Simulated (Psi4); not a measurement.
**HfF4 (SMILES F[Hf](F)(F)F): levels of theory compared**

We compute a comparison of 4 runs (M06-L/def2-SVP, SVWN5/def2-SVP, TPSS/def2-SVP, CCSD(T)/def2-SVP) of HfF4. 

The results are computed with Psi4 1.11.

24 further runs of the same task are left out: 24 that didn't finish.

### Step 1. The structure to begin with

The species is HfF4 (5 atoms), meant as a singlet with charge 0. As SMILES, `F[Hf](F)(F)F`. The shape is that of a PBE0-D4/def2-TZVP optimisation.

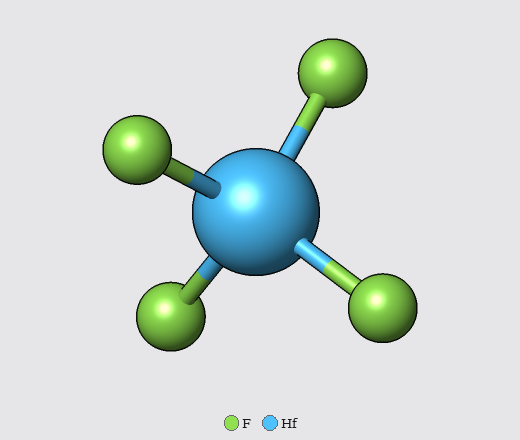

Viewed from a chosen angle; fluorine green, hafnium blue.

### Step 2. Energy and forces at M06-L/def2-SVP (core potential) (run 1)

input.in

```
memory 2200 MB

molecule mol {
  F     -0.908700    -0.112040     1.661430
  Hf     0.000000     0.000000     0.000000
  F      1.622880    -0.977200     0.099740
  F     -1.093180    -0.727680    -1.368970
  F      0.379000     1.816910    -0.392190
  symmetry c1
}

set globals {
  basis def2-SVP
  puream true
  e_convergence 1e-09
  d_convergence 1e-08
  scf_type pk
  dft_radial_points 99
  dft_spherical_points 590
}

e, wfn = gradient("m06-l", return_wfn=True)
oeprop(wfn, "MAYER_INDICES", "WIBERG_LOWDIN_INDICES", "QUADRUPOLE")
```

Run with:

```sh
psi4 -n 1 input.in input.out
```

input.out:

```text
[...]
    !!!  WARNING: ECP capability is in beta. Please check occupations closely.  !!!
[...]
  Running in c1 symmetry.
[...]
  Nuclear repulsion =  203.528571326276847
[...]
  Multiplicity = 1
[...]
  Nalpha       = 24
  Nbeta        = 24
[...]
    Number of basis functions: 88
[...]
   @RKS iter   1:  -447.14852138456024   -8.37496e-01   1.00384e-02 DIIS/ADIIS
[...]
   @RKS iter  10:  -447.40349082026000   -4.79190e-11   7.65463e-09 DIIS
[...]
    Orbital Energies [Eh]
    ---------------------
    Doubly Occupied:
       1A    -24.499874     2A    -24.499828     3A    -24.499801
       4A    -24.499788     5A     -2.478954     6A     -1.362244
       7A     -1.362241     8A     -1.362237     9A     -1.129595
      10A     -1.099770    11A     -1.099764    12A     -1.099762
      13A     -0.428456    14A     -0.428453    15A     -0.428451
      16A     -0.422401    17A     -0.416842    18A     -0.416829
      19A     -0.383232    20A     -0.383215    21A     -0.383202
      22A     -0.382921    23A     -0.382903    24A     -0.382897
[...]
  @RKS Final Energy:  -447.40349082026000
   => Energetics <=
    Nuclear Repulsion Energy =            203.5285713262768468
    One-Electron Energy =               -1043.3215770060328396
    Two-Electron Energy =                 440.3485778879498298
    DFT Exchange-Correlation Energy =     -47.9590630284538690
    Empirical Dispersion Energy =           0.0000000000000000
    VV10 Nonlocal Energy =                  0.0000000000000000
    Total Energy =                       -447.4034908202600036
[...]
  -Total Gradient:
     Atom            X                  Y                   Z
    ------   -----------------  -----------------  -----------------
       1        0.003716870235     0.000450302140    -0.006826502630
       2        0.000011323182     0.000015272791     0.000006788128
       3       -0.006817816311     0.004124109856    -0.000447525239
       4        0.004575280938     0.003073767371     0.005704717755
       5       -0.001543743165    -0.007410112170     0.001636720706
[...]
 Multipole Moments:
 ------------------------------------------------------------------------------------
     Multipole            Electronic (a.u.)      Nuclear  (a.u.)        Total (a.u.)
 ------------------------------------------------------------------------------------
 L = 1.  Multiply by 2.5417464519 to convert [e a0] to [Debye]
 Dipole X            :          0.0001016           -0.0000000            0.0001016
 Dipole Y            :          0.0000589           -0.0001027           -0.0000438
 Dipole Z            :         -0.0000362            0.0001027            0.0000666
 Magnitude           :                                                    0.0001291
 L = 2.  Multiply by 1.3450342976 to convert [e a0^2] to [Debye ang]
 Quadrupole XX       :       -187.4428571          154.2108219          -33.2320352
 Quadrupole XY       :         -0.0009862            0.0008525           -0.0001337
[...]
```

Wall time 74 s (1 thread of Intel Xeon at 2.50GHz (Skylake/Cascade Lake), shared host); peak memory 0.97 GiB.

### Step 3. A single-point energy at SVWN5/def2-SVP (core potential) (run 2)

calc.py

```python
import psi4

psi4.set_memory(2200000000)
psi4.set_num_threads(1)
psi4.core.set_output_file('output.dat', False)

geom = psi4.geometry("""
0 1
F
Hf 1 1.897008
F 2 1.897 1 109.47077
F 2 1.897008 3 109.47141 1 -119.99983
F 2 1.897002 3 109.4711 1 120.00002
units angstrom
symmetry c1
no_reorient
no_com
""")

options = {'basis': 'def2-SVP', 'puream': True, 'e_convergence': 1e-09, 'd_convergence': 1e-08, 'scf_type': 'pk', 'dft_radial_points': 99, 'dft_spherical_points': 590}
psi4.set_options(options)

e, wfn = psi4.energy("scf", dft_functional={"name": "SVWN5", "x_functionals": {"LDA_X": {}}, "c_functionals": {"LDA_C_VWN": {}}}, return_wfn=True)
psi4.oeprop(wfn, "LOWDIN_CHARGES", "MAYER_INDICES", "QUADRUPOLE")
print('E =', round(e, 9))
for k, v in sorted(psi4.core.scalar_variables().items()):
    print(f'{k:45s} {v:18.10f}')
```

Run with:

```sh
python calc.py
```

output.dat:

```text
[...]
    !!!  WARNING: ECP capability is in beta. Please check occupations closely.  !!!
[...]
  Running in c1 symmetry.
[...]
  Nuclear repulsion =  203.528549454583668
[...]
  Multiplicity = 1
[...]
  Nalpha       = 24
  Nbeta        = 24
[...]
    Number of basis functions: 88
[...]
   @RKS iter   1:  -444.57144220369241   -7.72502e-01   9.41682e-03 ADIIS/DIIS
[...]
   @RKS iter  11:  -444.79464705273199   -3.41061e-13   2.41277e-09 DIIS
[...]
    Orbital Energies [Eh]
    ---------------------
    Doubly Occupied:
       1A    -24.100006     2A    -24.099901     3A    -24.099898
       4A    -24.099897     5A     -2.394308     6A     -1.307990
       7A     -1.307990     8A     -1.307989     9A     -1.040204
      10A     -1.011324    11A     -1.011323    12A     -1.011323
      13A     -0.421574    14A     -0.421573    15A     -0.421572
      16A     -0.416066    17A     -0.411627    18A     -0.411626
      19A     -0.374943    20A     -0.374942    21A     -0.374942
      22A     -0.373559    23A     -0.373558    24A     -0.373557
[...]
  @RKS Final Energy:  -444.79464705273199
   => Energetics <=
    Nuclear Repulsion Energy =            203.5285494545836684
    One-Electron Energy =               -1042.7274739736974425
    Two-Electron Energy =                 439.5852327711199337
    DFT Exchange-Correlation Energy =     -45.1809553047381414
    Empirical Dispersion Energy =           0.0000000000000000
    VV10 Nonlocal Energy =                  0.0000000000000000
    Total Energy =                       -444.7946470527319889
[...]
 Multipole Moments:
 ------------------------------------------------------------------------------------
     Multipole            Electronic (a.u.)      Nuclear  (a.u.)        Total (a.u.)
 ------------------------------------------------------------------------------------
 L = 1.  Multiply by 2.5417464519 to convert [e a0] to [Debye]
 Dipole X            :         -0.0000634            0.0000504           -0.0000130
 Dipole Y            :          0.0001026           -0.0000993            0.0000034
 Dipole Z            :          0.0001131           -0.0000982            0.0000148
 Magnitude           :                                                    0.0000200
 L = 2.  Multiply by 1.3450342976 to convert [e a0^2] to [Debye ang]
 Quadrupole XX       :       -187.3127317          154.2113730          -33.1013587
 Quadrupole XY       :         -0.0006506            0.0006222           -0.0000284
[...]
```

On the terminal:

```text
E = -444.794647053
CURRENT ENERGY                                   -444.7946470527
CURRENT REFERENCE ENERGY                         -444.7946470527
DD SOLVATION ENERGY                                 0.0000000000
DFT FUNCTIONAL TOTAL ENERGY                      -444.7946470527
DFT TOTAL ENERGY                                 -444.7946470527
DFT VV10 ENERGY                                     0.0000000000
DFT XC ENERGY                                     -45.1809553047
GRID ELECTRONS ALPHA                               23.9999946993
GRID ELECTRONS BETA                                23.9999946993
GRID ELECTRONS TOTAL                               47.9999893987
NUCLEAR REPULSION ENERGY                          203.5285494546
ONE-ELECTRON ENERGY                             -1042.7274739737
PCM POLARIZATION ENERGY                             0.0000000000
PE ENERGY                                           0.0000000000
SCF ITERATION ENERGY                             -444.7946470527
SCF ITERATIONS                                     11.0000000000
SCF TOTAL ENERGY                                 -444.7946470527
TWO-ELECTRON ENERGY                               439.5852327711
XC GRID RADIAL POINTS                              99.0000000000
XC GRID SPHERICAL POINTS                          590.0000000000
XC GRID TOTAL POINTS                           282636.0000000000
```

Run time: 16 s. Hardware: 1 thread of Intel Xeon at 2.50GHz (Skylake/Cascade Lake), shared host; peak memory 0.47 GiB.

Run 3 isn't shown in full; the table further down has it.

### Step 4. A single-point energy at CCSD(T)/def2-SVP (core potential) (run 4)

job.json

```json
{
  "schema_name": "qcschema_input",
  "schema_version": 1,
  "molecule": {
    "schema_name": "qcschema_molecule",
    "schema_version": 2,
    "symbols": ["F", "Hf", "F", "F", "F"],
    "geometry": [-1.71719413, -0.21172492, 3.13964768, 0.0, 0.0, 0.0, 3.06679873, -1.84664037, 0.18848128, -2.0658108, -1.37511591, -2.58697837, 0.7162062, 3.43346229, -0.74113169],
    "molecular_charge": 0,
    "molecular_multiplicity": 1,
    "fix_symmetry": "c1"
  },
  "driver": "energy",
  "model": {
    "method": "ccsd(t)",
    "basis": "def2-SVP"
  },
  "keywords": {
    "reference": "rhf",
    "puream": true,
    "e_convergence": 1e-09,
    "d_convergence": 1e-08,
    "scf_type": "pk",
    "num_frozen_docc": 4
  }
}
```

Run with:

```sh
psi4 --qcschema job.json -n 1 --memory 2200MB
```

stdout:

```text
[...]
    !!!  WARNING: ECP capability is in beta. Please check occupations closely.  !!!
[...]
  Running in c1 symmetry.
[...]
  Nuclear repulsion =  203.528571473602000
[...]
  Multiplicity = 1
[...]
  Nalpha       = 24
  Nbeta        = 24
[...]
    Number of basis functions: 88
[...]
   @RHF iter   1:  -445.02800494475179   -1.64229e+00   8.58755e-03 ADIIS/DIIS
[...]
   @RHF iter  10:  -445.24778777742137   -2.12026e-11   8.05621e-09 DIIS
[...]
    Orbital Energies [Eh]
    ---------------------
    Doubly Occupied:
       1A    -26.289927     2A    -26.289884     3A    -26.289883
       4A    -26.289882     5A     -3.010074     6A     -1.734375
       7A     -1.734374     8A     -1.734373     9A     -1.546821
      10A     -1.488464    11A     -1.488463    12A     -1.488463
      13A     -0.695736    14A     -0.695735    15A     -0.695734
      16A     -0.690674    17A     -0.683910    18A     -0.683910
      19A     -0.649009    20A     -0.649008    21A     -0.649008
      22A     -0.646046    23A     -0.646046    24A     -0.646046
[...]
  @RHF Final Energy:  -445.24778777742137
   => Energetics <=
    Nuclear Repulsion Energy =            203.5285714736019997
    One-Electron Energy =               -1042.7210252173015306
    Two-Electron Energy =                 393.9446659662781371
    Total Energy =                       -445.2477877774213653
[...]
 Multipole Moments:
 ------------------------------------------------------------------------------------
     Multipole            Electronic (a.u.)      Nuclear  (a.u.)        Total (a.u.)
 ------------------------------------------------------------------------------------
 L = 1.  Multiply by 2.5417464519 to convert [e a0] to [Debye]
 Dipole X            :          0.0000119           -0.0000000            0.0000119
 Dipole Y            :          0.0001157           -0.0001028            0.0000129
 Dipole Z            :         -0.0001143            0.0001028           -0.0000115
 Magnitude           :                                                    0.0000210
[...]
      * MP2 total energy                      = -446.218305068244717
[...]
      * CCSD total energy                     = -446.215094672225746
[...]
      * CCSD(T) total energy                  = -446.235284325320208
[...]
```

The result, in JSON:

```text
{
 "driver": "energy",
 "model": {
  "method": "ccsd(t)",
  "basis": "def2-SVP"
 },
 "success": true,
 "return_result": -446.2352843253202,
 "properties": {
  "calcinfo_nbasis": 88,
  "calcinfo_nmo": 88,
  "calcinfo_nalpha": 24,
  "calcinfo_nbeta": 24,
  "calcinfo_natom": 5,
  "nuclear_repulsion_energy": 203.528571473602,
  "return_energy": -446.2352843253202,
  "scf_one_electron_energy": -1042.7210252173015,
  "scf_two_electron_energy": 393.94466596627814,
  "scf_dipole_moment": [1.1898696862910896e-05, 1.2911682059857377e-05, -1.1537997298138869e-05],
  "scf_total_energy": -445.24778777742137,
  "scf_iterations": 10,
  "mp2_same_spin_correlation_energy": -0.2806433915668679,
  "mp2_opposite_spin_correlation_energy": -0.6898738992493693,
  "mp2_singles_energy": -5.386058855564281e-27,
  "mp2_doubles_energy": -0.9705172908162372,
  "mp2_correlation_energy": -0.9705172908162372,
  "mp2_total_energy": -446.2183050682447,
  "ccsd_same_spin_correlation_energy": -0.24759053451308977,
  "ccsd_opposite_spin_correlation_energy": -0.7197163602842147,
  "ccsd_singles_energy": 0.0,
  "ccsd_doubles_energy": -0.9673068947973045,
  "ccsd_correlation_energy": -0.9673068947973031,
  "ccsd_total_energy": -446.21509467222575,
  "ccsd_iterations": 16,
  "ccsd_prt_pr_correlation_energy": -0.987496547891709,
  "ccsd_prt_pr_total_energy": -446.2352843253202
 }
}
```

Run time: 4.9 min. Hardware: 1 thread of Intel Xeon at 2.50GHz (Skylake/Cascade Lake), shared host; peak memory 0.58 GiB.

### Step 5. All runs side by side

```csv
run,level,task,frozen core orbitals,energy (Eh),dipole moment (D),HOMO energy (eV),LUMO energy (eV),wall time
1,M06-L/def2-SVP (core potential),gradient,0,-447.403491,0.00,-10.42,-1.25,74 s
2,SVWN5/def2-SVP (core potential),energy,0,-444.794647,0.00,-10.17,-1.74,16 s
3,TPSS/def2-SVP (core potential),energy,0,-447.454087,0.00,-10.04,-1.31,63 s
4,CCSD(T)/def2-SVP (core potential),energy,4,-446.235284,–,-17.58,1.42,4.9 min
```

### Step 6. Outcome

| quantity | value |
| --- | --- |
| run 4: total energy | -446.23528 Eh |
| run 4: HOMO energy (Hartree–Fock orbitals) | -17.58 eV |
| run 4: LUMO energy (Hartree–Fock orbitals) | 1.42 eV |
| run 4: HOMO–LUMO gap (Hartree–Fock orbitals) | 19.00 eV |
| run 4: correlation energy (4 core orbitals frozen) | -987.5 mEh |
| run 4: (T) correction | -20.19 mEh |
| run 4: T1 diagnostic | 0.017 |

**Reading.** Over runs 1, 2, 3 the HOMO–LUMO gap runs from 8.42 eV (SVWN5/def2-SVP) to 9.17 eV (M06-L/def2-SVP). Totals of different functionals can't be ranked against each other. All runs together took 7.5 min, the longest 4.9 min.
